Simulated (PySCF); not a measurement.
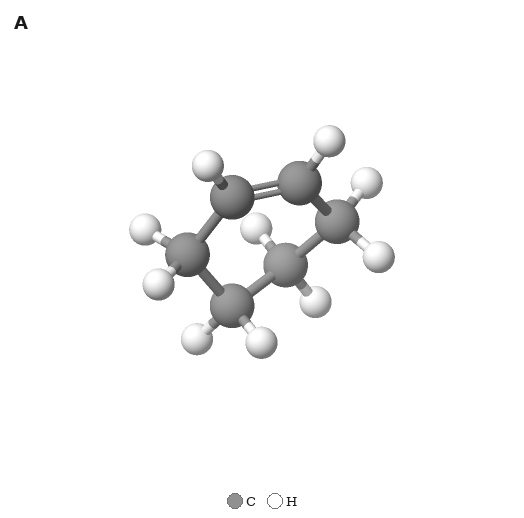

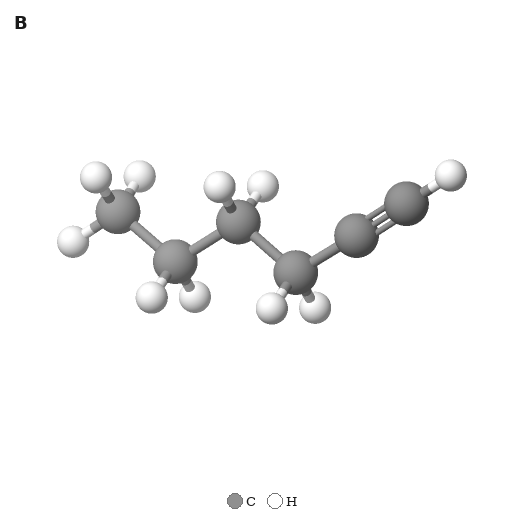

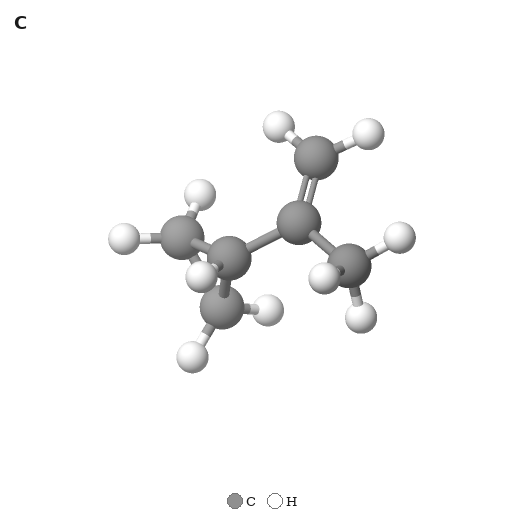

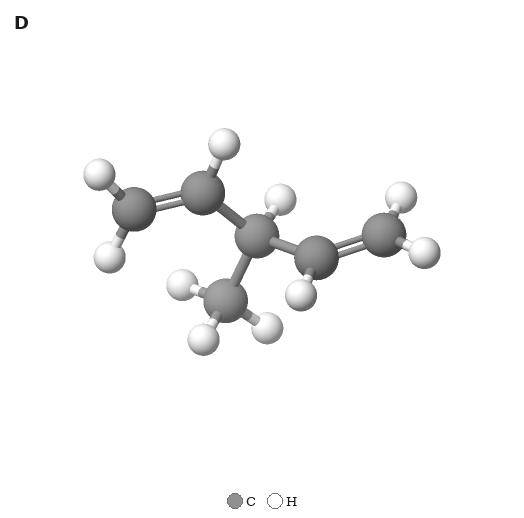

4 stationary structures of one formula. Geometries: PBE0-D3(BJ)/def2-SVP. Electronic energies: PBE0-D3(BJ)/def2-SVP (PySCF 2.14.0), without zero-point energy. No frequency run is at hand to confirm each as a minimum. Each is one conformer, not always the lowest.

### How are they related?

They are constitutional isomers of C6H10: A `C1=CCCCC1`, B `C#CCCCC`, C `C=C(C)C1CC1`, D `C=CC(C)C=C`.

### Which is lowest in energy, and by how much?

A is lowest; C lies 110.1 kJ/mol above it, D lies 124.8 kJ/mol above it, B lies 171.9 kJ/mol above it.

Time and hardware: 4 timed runs behind this (PBE0-D3(BJ)/def2-SVP geometry optimisation; inputs of 16 atoms) needed 28 to 56 s of wall time each, on one thread (processor not recorded).
